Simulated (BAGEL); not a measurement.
**C2H3F2N (SMILES F/C=N\CF): RI-MP2/6-31G(d) (density fitting with qzvpp-jkfit, spherical functions)**

Aim: the energy change on altering one bond length of C2H3F2N at RI-MP2/6-31G* (density fitting with qzvpp-jkfit, spherical functions), from 2 runs. 

Program for the calculation: BAGEL 1.2.2.

2 further runs of the same task are left out: 2 set aside as unsound or not needed.

### 1 The molecule

C2H3F2N has 8 atoms, charge 0, and is taken as a singlet. As SMILES, `F/C=N\CF`. The coordinates come from a PBE0-D4/def2-TZVP relaxation. This is one conformer, not always the lowest.

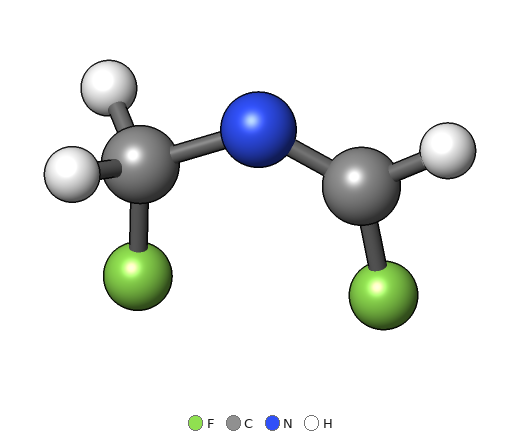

The structure, seen from a chosen angle (fluorine green, carbon grey, nitrogen blue, hydrogen white).

### 2 A single-point energy at RI-MP2/6-31G(d) (density fitting with qzvpp-jkfit, spherical functions)

input.json reads:

```json
{ "bagel": [

{
  "title": "molecule",
  "basis": "6-31gs.json",
  "df_basis": "qzvpp-jkfit",
  "angstrom": true,
  "geometry": [
    { "atom": "F", "xyz": [      -1.098000,       1.596800,      -0.144400 ] },
    { "atom": "C", "xyz": [      -0.739500,       0.729600,       0.805700 ] },
    { "atom": "N", "xyz": [       0.001900,      -0.254300,       0.669300 ] },
    { "atom": "C", "xyz": [       0.648200,      -0.708100,      -0.497600 ] },
    { "atom": "F", "xyz": [       0.433400,       0.032200,      -1.641000 ] },
    { "atom": "H", "xyz": [      -1.190600,       0.993000,       1.758900 ] },
    { "atom": "H", "xyz": [       0.310400,      -1.729700,      -0.698300 ] },
    { "atom": "H", "xyz": [       1.726200,      -0.716500,      -0.308200 ] }
  ]
},

{ "title": "hf" },

{ "title": "mp2", "ncore": 5 }

]}
```

The basis set 6-31G* is read from a file made from the Basis Set Exchange's data (not shown).

Launch:

```sh
BAGEL_NUM_THREADS=1 BAGEL input.json > input.out
```

Output:

```text
* using 1 threads per process

  ===============================================================
  ===============================================================

  *** Geometry ***

  { "atom" : "F", "xyz" : [     -2.074919,      3.017515,     -0.272876 ] },
  { "atom" : "C", "xyz" : [     -1.397452,      1.378744,      1.522552 ] },
  { "atom" : "N", "xyz" : [      0.003590,     -0.480557,      1.264794 ] },
  { "atom" : "C", "xyz" : [      1.224920,     -1.338115,     -0.940328 ] },
  { "atom" : "F", "xyz" : [      0.819007,      0.060849,     -3.101041 ] },
  { "atom" : "H", "xyz" : [     -2.249908,      1.876498,      3.323839 ] },
  { "atom" : "H", "xyz" : [      0.586571,     -3.268659,     -1.319596 ] },
  { "atom" : "H", "xyz" : [      3.262045,     -1.353989,     -0.582414 ] },

  Number of auxiliary basis functions:      435

  Since a DF basis is specified, we compute 2- and 3-index integrals:
    o Being stored without compression. Storage requirement is 0.020 GB

  Number of basis functions:       76
  Number of electrons      :       40

    * METHOD: MOLECULE                             0.16

  *** RHF ***

  === Nuclear Repulsion ===
   177.2722584436

      * DIIS with orbital gradients will be used.

  === RHF iteration (6-31gs.json) ===
      0       -330.54462286          0.02272299           0.04
      1       -330.70562047          0.01339576           0.04
      2       -330.77051830          0.00172312           0.04
      3       -330.77257565          0.00048163           0.04
      4       -330.77271965          0.00018227           0.04
      5       -330.77276397          0.00007975           0.04
      6       -330.77276934          0.00003140           0.04
      7       -330.77277030          0.00000958           0.04
      8       -330.77277037          0.00000310           0.04
      9       -330.77277037          0.00000135           0.04
     10       -330.77277037          0.00000035           0.04
     11       -330.77277038          0.00000014           0.04
     12       -330.77277038          0.00000006           0.04
     13       -330.77277038          0.00000002           0.04
     14       -330.77277038          0.00000001           0.04
    * SCF iteration converged.

    * Permanent dipole moment:
           (   -0.024070,     0.274893,    -0.627066) a.u.

    * METHOD: HF                                   0.72

  *** RHF ***

  === Nuclear Repulsion ===
   177.2722584436

      * DIIS with orbital gradients will be used.

  === RHF iteration (6-31gs.json) ===
      0       -330.77277038          0.00000000           0.04
    * SCF iteration converged.

    * Permanent dipole moment:
           (   -0.024070,     0.274893,    -0.627066) a.u.

  === DF-MP2 calculation ===

    * freezing 5 orbitals
    * 3-index integral transformation done
    * assembly done

      MP2 correlation energy:   -0.7441459328      0.04

      MP2 total energy:       -331.5169163079

    * METHOD: MP2                                  0.13

  ===============================================================
```

Wall time 1.1 s (1 thread of Arm Neoverse V2, shared host); peak memory 0.096 GiB.

### 3 The distorted shape at the same level

calc.json reads:

```json
{ "bagel" : [

{
  "title" : "molecule",
  "basis" : "6-31gs.json",
  "df_basis" : "qzvpp-jkfit",
  "angstrom" : true,
  "geometry" : [
    { "atom" : "F", "xyz" : [   -1.320397,    1.891940,   -0.103484 ] },
    { "atom" : "C", "xyz" : [   -0.961897,    1.024740,    0.846616 ] },
    { "atom" : "N", "xyz" : [    0.001900,   -0.254300,    0.669300 ] },
    { "atom" : "C", "xyz" : [    0.648200,   -0.708100,   -0.497600 ] },
    { "atom" : "F", "xyz" : [    0.433400,    0.032200,   -1.641000 ] },
    { "atom" : "H", "xyz" : [   -1.412997,    1.288140,    1.799816 ] },
    { "atom" : "H", "xyz" : [    0.310400,   -1.729700,   -0.698300 ] },
    { "atom" : "H", "xyz" : [    1.726200,   -0.716500,   -0.308200 ] }
  ]
},
{ "title" : "hf" },
{ "title" : "mp2", "ncore" : 5 }

]}
```

The basis set 6-31G* is read from a file made from the Basis Set Exchange's data (not shown).

Launch:

```sh
BAGEL_NUM_THREADS=1 BAGEL calc.json > calc.out
```

Output:

```text
* using 1 threads per process

  ===============================================================
  ===============================================================

  *** Geometry ***

  { "atom" : "F", "xyz" : [     -2.495189,      3.575248,     -0.195556 ] },
  { "atom" : "C", "xyz" : [     -1.817722,      1.936478,      1.599872 ] },
  { "atom" : "N", "xyz" : [      0.003590,     -0.480557,      1.264794 ] },
  { "atom" : "C", "xyz" : [      1.224920,     -1.338115,     -0.940328 ] },
  { "atom" : "F", "xyz" : [      0.819007,      0.060849,     -3.101041 ] },
  { "atom" : "H", "xyz" : [     -2.670177,      2.434232,      3.401159 ] },
  { "atom" : "H", "xyz" : [      0.586571,     -3.268659,     -1.319596 ] },
  { "atom" : "H", "xyz" : [      3.262045,     -1.353989,     -0.582414 ] },

  Number of auxiliary basis functions:      435

  Since a DF basis is specified, we compute 2- and 3-index integrals:
    o Being stored without compression. Storage requirement is 0.020 GB

  Number of basis functions:       76
  Number of electrons      :       40

    * METHOD: MOLECULE                             0.15

  *** RHF ***

  === Nuclear Repulsion ===
   165.8114545649

      * DIIS with orbital gradients will be used.

  === RHF iteration (6-31gs.json) ===
      0       -330.32930972          0.02663861           0.04
      1       -330.43216848          0.02365593           0.04
      2       -330.63466594          0.00393740           0.04
      3       -330.64089785          0.00180926           0.04
      4       -330.64253482          0.00026049           0.04
      5       -330.64261955          0.00015153           0.04
      6       -330.64264434          0.00008907           0.04
      7       -330.64266116          0.00004920           0.04
      8       -330.64266637          0.00002175           0.04
      9       -330.64266744          0.00001258           0.04
     10       -330.64266765          0.00000558           0.04
     11       -330.64266766          0.00000186           0.04
     12       -330.64266767          0.00000051           0.04
     13       -330.64266767          0.00000022           0.04
     14       -330.64266767          0.00000010           0.04
     15       -330.64266767          0.00000005           0.04
     16       -330.64266767          0.00000003           0.04
     17       -330.64266767          0.00000002           0.04
     18       -330.64266767          0.00000001           0.04
    * SCF iteration converged.

    * Permanent dipole moment:
           (    0.250398,    -0.093592,    -0.666478) a.u.

    * METHOD: HF                                   0.88

  *** RHF ***

  === Nuclear Repulsion ===
   165.8114545649

      * DIIS with orbital gradients will be used.

  === RHF iteration (6-31gs.json) ===
      0       -330.64266767          0.00000001           0.04
    * SCF iteration converged.

    * Permanent dipole moment:
           (    0.250398,    -0.093592,    -0.666478) a.u.

  === DF-MP2 calculation ===

    * freezing 5 orbitals
    * 3-index integral transformation done
    * assembly done

      MP2 correlation energy:   -0.7843093199      0.03

      MP2 total energy:       -331.4269769862

    * METHOD: MP2                                  0.12

  ===============================================================
```

Wall time 1.3 s (1 thread of Arm Neoverse V2, shared host); peak memory 0.096 GiB.

### 4 What came out

Level: RI-MP2/6-31G* (density fitting with qzvpp-jkfit, spherical functions), 5 core orbitals frozen.

```
                                                         quantity          value
                                        first shape: total energy  -331.51692 Eh
         first shape: correlation energy (5 core orbitals frozen)     -744.1 mEh
                                    distorted shape: total energy  -331.42698 Eh
     distorted shape: correlation energy (5 core orbitals frozen)     -784.3 mEh
energy change with the C2–N3 bond stretched from 1.239 to 1.611 Å       2.447 eV
```

In words: With the C2–N3 bond stretched from 1.239 to 1.611 Å the energy rises by 2.45 eV (236 kJ/mol). The first shape isn't relaxed at this level, so the change isn't measured from a minimum.
